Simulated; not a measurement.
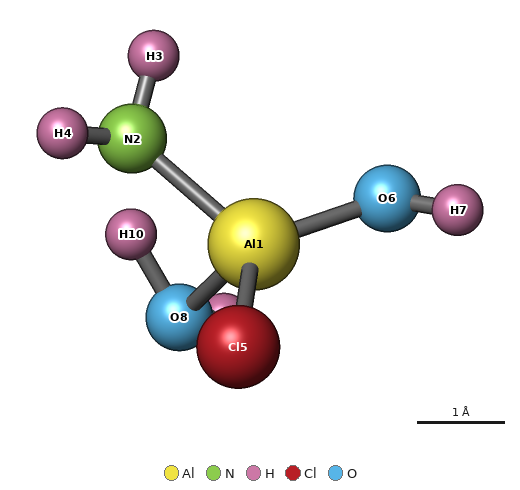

Figure 1. The starting structure (ball-and-stick view, seen at an oblique angle; atoms are numbered from 1 in the order of the input). Sticks mark near contacts. Bond lengths as drawn: Al–Cl 2.13 Å, Al–N 1.89 Å, Al–O 1.73 to 1.93 Å, H–N 1.03 Å and H–O 0.97 to 1.11 Å.

## Run report: AlNH$_{5}$ClO$_{2}$, molecular dynamics (part 1 of 4)

AlNH$_{5}$ClO$_{2}$, computed with RKS PBE-D4/def2-SVP.

It belongs to a series of runs on one base structure; here: dynamics from the highest image of the converged band. Figures and captions count atoms from 1; the log counts them from 0 in places.

## The input
```yaml
crystal:
  periodic: [false, false, false]
  atoms:
    - { symbol: Al, position_ang: [-0.005748, -0.338662, 0.211349] }
    - { symbol: "N", position_ang: [0.084127, -0.185986, 2.095124] }
    - { symbol: H, position_ang: [-0.780008, 0.034945, 2.603292] }
    - { symbol: H, position_ang: [0.850212, 0.33447, 2.537815] }
    - { symbol: Cl, position_ang: [1.527646, 0.639673, -0.896519] }
    - { symbol: O, position_ang: [-1.615473, -0.466954, -0.401021] }
    - { symbol: H, position_ang: [-1.894091, -0.011586, -1.209225] }
    - { symbol: O, position_ang: [0.506442, -2.136885, 0.70219] }
    - { symbol: H, position_ang: [-0.164369, -2.828798, 0.546783] }
    - { symbol: H, position_ang: [0.353063, -1.630117, 1.683011] }
basis:
  gaussian: { orbitals: def2-SVP }
hamiltonian:
  xc: pbe
  dispersion: d4
md:
  timestep: 0.5
  n_steps: 200
  ensemble: nve
  temperature: 100.0
  initial_velocities: maxwell_boltzmann
  seed: 11553
```

Launched with:
```bash
dft run input.yaml --threads 2 --pin off --max-ram 3072MiB --backend cpu --events-out ev --progress --plain --runs-dir out
```

## What the program printed
```
Engine: dft, aarch64-unknown-linux-gnu
Functional definition: PBE
  parameter kappa = 0.804
  parameter beta = 0.06672455060314922
  exchange = pbe_x(kappa = kappa, mu = beta*pi^2/3)
  correlation = pbe_c(beta = beta)
1136 factors; their error is unknown
mean field evaluation 1: about -24749.2178 eV, gradient 9.3e1 eV
mean field evaluation 2: about -24694.5009 eV, gradient 1.8e2 eV
mean field evaluation 4: about -24764.6230 eV, gradient 1.5e1 eV
mean field evaluation 8: about -24765.0212 eV, gradient 2.9e-1 eV
mean field evaluation 16: about -24764.9673 eV, gradient 1.5e-4 eV
mean field -24764.96733199 eV, -910.0957631528 hartree, gradient 4.1e-5 eV, S^2 0.000000; 0 other end points of the search recorded, 0 dependent functions left out
the calculation of the forces begins
reference -24764.96737104 eV, -910.0957645881 hartree; 29, 29 occupied and 74, 74 virtual orbitals, 1136 factors
md step     0: t =     0.00 fs  T =   100.0 K  F+E_penalty+E_count = -24765.17314664 eV  E_kin = 0.103408 eV  conserved = -24765.06973864 eV  (26 SCF iters)
these checks for a lower state are left out or cut short: starts, cluster_reference, orbital_swaps, neighbouring_geometries, increment
1136 factors; their error is unknown
mean field -24764.96500013 eV, -910.0956774585 hartree, gradient 6.8e-6 eV, S^2 0.000000; 0 other end points of the search recorded, 0 dependent functions left out
the calculation of the forces begins
reference -24764.96503921 eV, -910.0956788947 hartree; 29, 29 occupied and 74, 74 virtual orbitals, 1136 factors
md step     1: t =     0.50 fs  T =    97.7 K  F+E_penalty+E_count = -24765.17071486 eV  E_kin = 0.101037 eV  conserved = -24765.06967803 eV  (30 SCF iters)
[... from here on the SCF iterations and repeated set-up lines of each step are left out, up to the last step ...]
md step     2: t =     1.00 fs  T =    91.6 K  F+E_penalty+E_count = -24765.16429437 eV  E_kin = 0.094757 eV  conserved = -24765.06953769 eV  (30 SCF iters)
md step     3: t =     1.50 fs  T =    83.8 K  F+E_penalty+E_count = -24765.15605691 eV  E_kin = 0.086677 eV  conserved = -24765.06937943 eV  (30 SCF iters)
md step     4: t =     2.00 fs  T =    76.6 K  F+E_penalty+E_count = -24765.14846922 eV  E_kin = 0.079203 eV  conserved = -24765.06926619 eV  (30 SCF iters)
md step     5: t =     2.50 fs  T =    71.6 K  F+E_penalty+E_count = -24765.14330755 eV  E_kin = 0.074070 eV  conserved = -24765.06923788 eV  (30 SCF iters)
md step     6: t =     3.00 fs  T =    69.4 K  F+E_penalty+E_count = -24765.14102514 eV  E_kin = 0.071726 eV  conserved = -24765.06929889 eV  (30 SCF iters)
md step     7: t =     3.50 fs  T =    68.9 K  F+E_penalty+E_count = -24765.14067832 eV  E_kin = 0.071260 eV  conserved = -24765.06941859 eV  (29 SCF iters)
md step     8: t =     4.00 fs  T =    68.5 K  F+E_penalty+E_count = -24765.14040883 eV  E_kin = 0.070866 eV  conserved = -24765.06954321 eV  (30 SCF iters)
md step     9: t =     4.50 fs  T =    66.4 K  F+E_penalty+E_count = -24765.13829309 eV  E_kin = 0.068678 eV  conserved = -24765.06961504 eV  (31 SCF iters)
md step    10: t =     5.00 fs  T =    61.6 K  F+E_penalty+E_count = -24765.13324437 eV  E_kin = 0.063649 eV  conserved = -24765.06959547 eV  (31 SCF iters)
md step    11: t =     5.50 fs  T =    54.3 K  F+E_penalty+E_count = -24765.12560740 eV  E_kin = 0.056124 eV  conserved = -24765.06948386 eV  (30 SCF iters)
md step    12: t =     6.00 fs  T =    46.2 K  F+E_penalty+E_count = -24765.11714981 eV  E_kin = 0.047826 eV  conserved = -24765.06932426 eV  (31 SCF iters)
md step    13: t =     6.50 fs  T =    39.8 K  F+E_penalty+E_count = -24765.11036295 eV  E_kin = 0.041173 eV  conserved = -24765.06919029 eV  (31 SCF iters)
md step    14: t =     7.00 fs  T =    36.9 K  F+E_penalty+E_count = -24765.10732141 eV  E_kin = 0.038172 eV  conserved = -24765.06914921 eV  (31 SCF iters)
md step    15: t =     7.50 fs  T =    38.1 K  F+E_penalty+E_count = -24765.10865539 eV  E_kin = 0.039432 eV  conserved = -24765.06922340 eV  (33 SCF iters)
md step    16: t =     8.00 fs  T =    42.4 K  F+E_penalty+E_count = -24765.11321431 eV  E_kin = 0.043839 eV  conserved = -24765.06937557 eV  (31 SCF iters)
md step    17: t =     8.50 fs  T =    47.5 K  F+E_penalty+E_count = -24765.11863778 eV  E_kin = 0.049108 eV  conserved = -24765.06953012 eV  (28 SCF iters)
md step    18: t =     9.00 fs  T =    51.2 K  F+E_penalty+E_count = -24765.12251196 eV  E_kin = 0.052896 eV  conserved = -24765.06961598 eV  (31 SCF iters)
md step    19: t =     9.50 fs  T =    52.1 K  F+E_penalty+E_count = -24765.12346629 eV  E_kin = 0.053864 eV  conserved = -24765.06960229 eV  (31 SCF iters)
md step    20: t =    10.00 fs  T =    50.4 K  F+E_penalty+E_count = -24765.12166448 eV  E_kin = 0.052157 eV  conserved = -24765.06950775 eV  (31 SCF iters)
md step    21: t =    10.50 fs  T =    47.5 K  F+E_penalty+E_count = -24765.11853349 eV  E_kin = 0.049149 eV  conserved = -24765.06938438 eV  (31 SCF iters)
md step    22: t =    11.00 fs  T =    45.1 K  F+E_penalty+E_count = -24765.11596587 eV  E_kin = 0.046676 eV  conserved = -24765.06929026 eV  (31 SCF iters)
md step    23: t =    11.50 fs  T =    44.6 K  F+E_penalty+E_count = -24765.11542012 eV  E_kin = 0.046156 eV  conserved = -24765.06926367 eV  (30 SCF iters)
md step    24: t =    12.00 fs  T =    46.4 K  F+E_penalty+E_count = -24765.11731706 eV  E_kin = 0.048007 eV  conserved = -24765.06931017 eV  (31 SCF iters)
md step    25: t =    12.50 fs  T =    49.8 K  F+E_penalty+E_count = -24765.12094312 eV  E_kin = 0.051539 eV  conserved = -24765.06940441 eV  (31 SCF iters)
md step    26: t =    13.00 fs  T =    53.5 K  F+E_penalty+E_count = -24765.12484035 eV  E_kin = 0.055337 eV  conserved = -24765.06950353 eV  (31 SCF iters)
md step    27: t =    13.50 fs  T =    56.0 K  F+E_penalty+E_count = -24765.12747567 eV  E_kin = 0.057910 eV  conserved = -24765.06956559 eV  (31 SCF iters)
md step    28: t =    14.00 fs  T =    56.4 K  F+E_penalty+E_count = -24765.12789790 eV  E_kin = 0.058332 eV  conserved = -24765.06956596 eV  (31 SCF iters)
md step    29: t =    14.50 fs  T =    54.8 K  F+E_penalty+E_count = -24765.12612385 eV  E_kin = 0.056618 eV  conserved = -24765.06950604 eV  (31 SCF iters)
md step    30: t =    15.00 fs  T =    51.9 K  F+E_penalty+E_count = -24765.12311685 eV  E_kin = 0.053706 eV  conserved = -24765.06941121 eV  (31 SCF iters)
md step    31: t =    15.50 fs  T =    49.4 K  F+E_penalty+E_count = -24765.12038507 eV  E_kin = 0.051065 eV  conserved = -24765.06932048 eV  (31 SCF iters)
md step    32: t =    16.00 fs  T =    48.4 K  F+E_penalty+E_count = -24765.11936471 eV  E_kin = 0.050093 eV  conserved = -24765.06927204 eV  (30 SCF iters)
md step    33: t =    16.50 fs  T =    49.8 K  F+E_penalty+E_count = -24765.12082261 eV  E_kin = 0.051534 eV  conserved = -24765.06928832 eV  (30 SCF iters)
md step    34: t =    17.00 fs  T =    53.3 K  F+E_penalty+E_count = -24765.12451357 eV  E_kin = 0.055149 eV  conserved = -24765.06936496 eV  (29 SCF iters)
md step    35: t =    17.50 fs  T =    57.8 K  F+E_penalty+E_count = -24765.12925758 eV  E_kin = 0.059788 eV  conserved = -24765.06946999 eV  (28 SCF iters)
md step    36: t =    18.00 fs  T =    61.8 K  F+E_penalty+E_count = -24765.13344025 eV  E_kin = 0.063883 eV  conserved = -24765.06955745 eV  (27 SCF iters)
md step    37: t =    18.50 fs  T =    63.9 K  F+E_penalty+E_count = -24765.13571969 eV  E_kin = 0.066129 eV  conserved = -24765.06959105 eV  (28 SCF iters)
md step    38: t =    19.00 fs  T =    63.8 K  F+E_penalty+E_count = -24765.13558249 eV  E_kin = 0.066020 eV  conserved = -24765.06956268 eV  (29 SCF iters)
md step    39: t =    19.50 fs  T =    61.9 K  F+E_penalty+E_count = -24765.13346775 eV  E_kin = 0.063973 eV  conserved = -24765.06949473 eV  (28 SCF iters)
md step    40: t =    20.00 fs  T =    59.0 K  F+E_penalty+E_count = -24765.13043056 eV  E_kin = 0.061006 eV  conserved = -24765.06942427 eV  (28 SCF iters)
md step    41: t =    20.50 fs  T =    56.3 K  F+E_penalty+E_count = -24765.12757569 eV  E_kin = 0.058194 eV  conserved = -24765.06938201 eV  (28 SCF iters)
md step    42: t =    21.00 fs  T =    54.4 K  F+E_penalty+E_count = -24765.12558142 eV  E_kin = 0.056203 eV  conserved = -24765.06937856 eV  (29 SCF iters)
md step    43: t =    21.50 fs  T =    53.3 K  F+E_penalty+E_count = -24765.12452898 eV  E_kin = 0.055125 eV  conserved = -24765.06940356 eV  (29 SCF iters)
md step    44: t =    22.00 fs  T =    52.8 K  F+E_penalty+E_count = -24765.12404962 eV  E_kin = 0.054612 eV  conserved = -24765.06943735 eV  (29 SCF iters)
md step    45: t =    22.50 fs  T =    52.4 K  F+E_penalty+E_count = -24765.12362418 eV  E_kin = 0.054160 eV  conserved = -24765.06946438 eV  (28 SCF iters)
md step    46: t =    23.00 fs  T =    51.6 K  F+E_penalty+E_count = -24765.12282935 eV  E_kin = 0.053349 eV  conserved = -24765.06948012 eV  (29 SCF iters)
md step    47: t =    23.50 fs  T =    50.2 K  F+E_penalty+E_count = -24765.12141945 eV  E_kin = 0.051932 eV  conserved = -24765.06948782 eV  (28 SCF iters)
md step    48: t =    24.00 fs  T =    48.2 K  F+E_penalty+E_count = -24765.11928992 eV  E_kin = 0.049801 eV  conserved = -24765.06948859 eV  (29 SCF iters)
md step    49: t =    24.50 fs  T =    45.4 K  F+E_penalty+E_count = -24765.11646330 eV  E_kin = 0.046987 eV  conserved = -24765.06947610 eV  (29 SCF iters)
md step    50: t =    25.00 fs  T =    42.3 K  F+E_penalty+E_count = -24765.11317224 eV  E_kin = 0.043729 eV  conserved = -24765.06944334 eV  (29 SCF iters)
md step    51: t =    25.50 fs  T =    39.2 K  F+E_penalty+E_count = -24765.10994560 eV  E_kin = 0.040550 eV  conserved = -24765.06939527 eV  (29 SCF iters)
md step    52: t =    26.00 fs  T =    36.9 K  F+E_penalty+E_count = -24765.10752271 eV  E_kin = 0.038171 eV  conserved = -24765.06935176 eV  (29 SCF iters)
md step    53: t =    26.50 fs  T =    36.0 K  F+E_penalty+E_count = -24765.10655971 eV  E_kin = 0.037226 eV  conserved = -24765.06933414 eV  (29 SCF iters)
md step    54: t =    27.00 fs  T =    36.7 K  F+E_penalty+E_count = -24765.10732175 eV  E_kin = 0.037975 eV  conserved = -24765.06934722 eV  (29 SCF iters)
md step    55: t =    27.50 fs  T =    38.9 K  F+E_penalty+E_count = -24765.10961222 eV  E_kin = 0.040236 eV  conserved = -24765.06937646 eV  (28 SCF iters)
md step    56: t =    28.00 fs  T =    42.1 K  F+E_penalty+E_count = -24765.11298311 eV  E_kin = 0.043581 eV  conserved = -24765.06940177 eV  (29 SCF iters)
md step    57: t =    28.50 fs  T =    46.0 K  F+E_penalty+E_count = -24765.11702393 eV  E_kin = 0.047608 eV  conserved = -24765.06941548 eV  (29 SCF iters)
md step    58: t =    29.00 fs  T =    50.3 K  F+E_penalty+E_count = -24765.12148346 eV  E_kin = 0.052059 eV  conserved = -24765.06942475 eV  (29 SCF iters)
md step    59: t =    29.50 fs  T =    54.9 K  F+E_penalty+E_count = -24765.12617678 eV  E_kin = 0.056736 eV  conserved = -24765.06944078 eV  (29 SCF iters)
md step    60: t =    30.00 fs  T =    59.3 K  F+E_penalty+E_count = -24765.13083294 eV  E_kin = 0.061368 eV  conserved = -24765.06946543 eV  (29 SCF iters)
md step    61: t =    30.50 fs  T =    63.4 K  F+E_penalty+E_count = -24765.13507091 eV  E_kin = 0.065582 eV  conserved = -24765.06948888 eV  (28 SCF iters)
md step    62: t =    31.00 fs  T =    66.8 K  F+E_penalty+E_count = -24765.13854016 eV  E_kin = 0.069041 eV  conserved = -24765.06949920 eV  (29 SCF iters)
md step    63: t =    31.50 fs  T =    69.2 K  F+E_penalty+E_count = -24765.14108582 eV  E_kin = 0.071590 eV  conserved = -24765.06949564 eV  (28 SCF iters)
md step    64: t =    32.00 fs  T =    70.8 K  F+E_penalty+E_count = -24765.14275406 eV  E_kin = 0.073263 eV  conserved = -24765.06949106 eV  (28 SCF iters)
md step    65: t =    32.50 fs  T =    71.7 K  F+E_penalty+E_count = -24765.14359891 eV  E_kin = 0.074097 eV  conserved = -24765.06950157 eV  (29 SCF iters)
md step    66: t =    33.00 fs  T =    71.5 K  F+E_penalty+E_count = -24765.14345199 eV  E_kin = 0.073923 eV  conserved = -24765.06952932 eV  (29 SCF iters)
md step    67: t =    33.50 fs  T =    70.0 K  F+E_penalty+E_count = -24765.14190082 eV  E_kin = 0.072345 eV  conserved = -24765.06955570 eV  (29 SCF iters)
md step    68: t =    34.00 fs  T =    66.7 K  F+E_penalty+E_count = -24765.13856976 eV  E_kin = 0.069017 eV  conserved = -24765.06955309 eV  (28 SCF iters)
md step    69: t =    34.50 fs  T =    61.9 K  F+E_penalty+E_count = -24765.13352881 eV  E_kin = 0.064022 eV  conserved = -24765.06950695 eV  (29 SCF iters)
md step    70: t =    35.00 fs  T =    56.2 K  F+E_penalty+E_count = -24765.12750393 eV  E_kin = 0.058074 eV  conserved = -24765.06943020 eV  (29 SCF iters)
md step    71: t =    35.50 fs  T =    50.6 K  F+E_penalty+E_count = -24765.12167969 eV  E_kin = 0.052323 eV  conserved = -24765.06935686 eV  (29 SCF iters)
md step    72: t =    36.00 fs  T =    46.3 K  F+E_penalty+E_count = -24765.11718760 eV  E_kin = 0.047868 eV  conserved = -24765.06931968 eV  (28 SCF iters)
md step    73: t =    36.50 fs  T =    43.8 K  F+E_penalty+E_count = -24765.11460946 eV  E_kin = 0.045280 eV  conserved = -24765.06932993 eV  (30 SCF iters)
md step    74: t =    37.00 fs  T =    43.0 K  F+E_penalty+E_count = -24765.11379592 eV  E_kin = 0.044421 eV  conserved = -24765.06937470 eV  (30 SCF iters)
md step    75: t =    37.50 fs  T =    43.1 K  F+E_penalty+E_count = -24765.11404806 eV  E_kin = 0.044618 eV  conserved = -24765.06943020 eV  (28 SCF iters)
md step    76: t =    38.00 fs  T =    43.5 K  F+E_penalty+E_count = -24765.11447833 eV  E_kin = 0.045002 eV  conserved = -24765.06947585 eV  (30 SCF iters)
md step    77: t =    38.50 fs  T =    43.4 K  F+E_penalty+E_count = -24765.11434151 eV  E_kin = 0.044843 eV  conserved = -24765.06949874 eV  (30 SCF iters)
md step    78: t =    39.00 fs  T =    42.3 K  F+E_penalty+E_count = -24765.11325601 eV  E_kin = 0.043765 eV  conserved = -24765.06949137 eV  (30 SCF iters)
md step    79: t =    39.50 fs  T =    40.5 K  F+E_penalty+E_count = -24765.11133069 eV  E_kin = 0.041879 eV  conserved = -24765.06945204 eV  (29 SCF iters)
md step    80: t =    40.00 fs  T =    38.5 K  F+E_penalty+E_count = -24765.10918422 eV  E_kin = 0.039794 eV  conserved = -24765.06939028 eV  (29 SCF iters)
md step    81: t =    40.50 fs  T =    37.2 K  F+E_penalty+E_count = -24765.10778199 eV  E_kin = 0.038452 eV  conserved = -24765.06932964 eV  (29 SCF iters)
md step    82: t =    41.00 fs  T =    37.5 K  F+E_penalty+E_count = -24765.10805943 eV  E_kin = 0.038759 eV  conserved = -24765.06930063 eV  (29 SCF iters)
md step    83: t =    41.50 fs  T =    39.8 K  F+E_penalty+E_count = -24765.11045475 eV  E_kin = 0.041132 eV  conserved = -24765.06932306 eV  (29 SCF iters)
md step    84: t =    42.00 fs  T =    43.7 K  F+E_penalty+E_count = -24765.11461356 eV  E_kin = 0.045222 eV  conserved = -24765.06939129 eV  (29 SCF iters)
md step    85: t =    42.50 fs  T =    48.4 K  F+E_penalty+E_count = -24765.11948354 eV  E_kin = 0.050009 eV  conserved = -24765.06947406 eV  (28 SCF iters)
md step    86: t =    43.00 fs  T =    52.5 K  F+E_penalty+E_count = -24765.12379744 eV  E_kin = 0.054267 eV  conserved = -24765.06953058 eV  (29 SCF iters)
md step    87: t =    43.50 fs  T =    55.3 K  F+E_penalty+E_count = -24765.12669914 eV  E_kin = 0.057166 eV  conserved = -24765.06953294 eV  (29 SCF iters)
md step    88: t =    44.00 fs  T =    56.8 K  F+E_penalty+E_count = -24765.12817059 eV  E_kin = 0.058688 eV  conserved = -24765.06948209 eV  (28 SCF iters)
md step    89: t =    44.50 fs  T =    57.6 K  F+E_penalty+E_count = -24765.12901384 eV  E_kin = 0.059604 eV  conserved = -24765.06940936 eV  (28 SCF iters)
md step    90: t =    45.00 fs  T =    59.0 K  F+E_penalty+E_count = -24765.13036979 eV  E_kin = 0.061008 eV  conserved = -24765.06936135 eV  (28 SCF iters)
md step    91: t =    45.50 fs  T =    61.5 K  F+E_penalty+E_count = -24765.13300829 eV  E_kin = 0.063634 eV  conserved = -24765.06937401 eV  (29 SCF iters)
md step    92: t =    46.00 fs  T =    65.1 K  F+E_penalty+E_count = -24765.13677605 eV  E_kin = 0.067323 eV  conserved = -24765.06945256 eV  (29 SCF iters)
md step    93: t =    46.50 fs  T =    68.6 K  F+E_penalty+E_count = -24765.14052037 eV  E_kin = 0.070954 eV  conserved = -24765.06956616 eV  (29 SCF iters)
md step    94: t =    47.00 fs  T =    70.5 K  F+E_penalty+E_count = -24765.14256001 eV  E_kin = 0.072897 eV  conserved = -24765.06966258 eV  (29 SCF iters)
md step    95: t =    47.50 fs  T =    69.4 K  F+E_penalty+E_count = -24765.14148512 eV  E_kin = 0.071793 eV  conserved = -24765.06969202 eV  (28 SCF iters)
md step    96: t =    48.00 fs  T =    65.1 K  F+E_penalty+E_count = -24765.13691974 eV  E_kin = 0.067290 eV  conserved = -24765.06962956 eV  (29 SCF iters)
md step    97: t =    48.50 fs  T =    58.4 K  F+E_penalty+E_count = -24765.12989665 eV  E_kin = 0.060408 eV  conserved = -24765.06948890 eV  (28 SCF iters)
md step    98: t =    49.00 fs  T =    51.6 K  F+E_penalty+E_count = -24765.12263157 eV  E_kin = 0.053309 eV  conserved = -24765.06932245 eV  (29 SCF iters)
md step    99: t =    49.50 fs  T =    46.9 K  F+E_penalty+E_count = -24765.11771056 eV  E_kin = 0.048509 eV  conserved = -24765.06920160 eV  (28 SCF iters)
md step   100: t =    50.00 fs  T =    46.2 K  F+E_penalty+E_count = -24765.11699658 eV  E_kin = 0.047814 eV  conserved = -24765.06918293 eV  (29 SCF iters)
md step   101: t =    50.50 fs  T =    49.8 K  F+E_penalty+E_count = -24765.12076997 eV  E_kin = 0.051492 eV  conserved = -24765.06927790 eV  (29 SCF iters)
md step   102: t =    51.00 fs  T =    56.2 K  F+E_penalty+E_count = -24765.12755546 eV  E_kin = 0.058109 eV  conserved = -24765.06944652 eV  (29 SCF iters)
md step   103: t =    51.50 fs  T =    63.0 K  F+E_penalty+E_count = -24765.13472973 eV  E_kin = 0.065110 eV  conserved = -24765.06961970 eV  (29 SCF iters)
md step   104: t =    52.00 fs  T =    67.6 K  F+E_penalty+E_count = -24765.13958485 eV  E_kin = 0.069853 eV  conserved = -24765.06973225 eV  (29 SCF iters)
```

Timing: the PBE-D4/def2-SVP dynamics run behind this (10 atoms in its input) took 6.5 min (wall time) on 2 threads of Arm Neoverse V1, with a peak memory of 0.14 GiB. The host was shared, so the time is rough. The program was a development build.
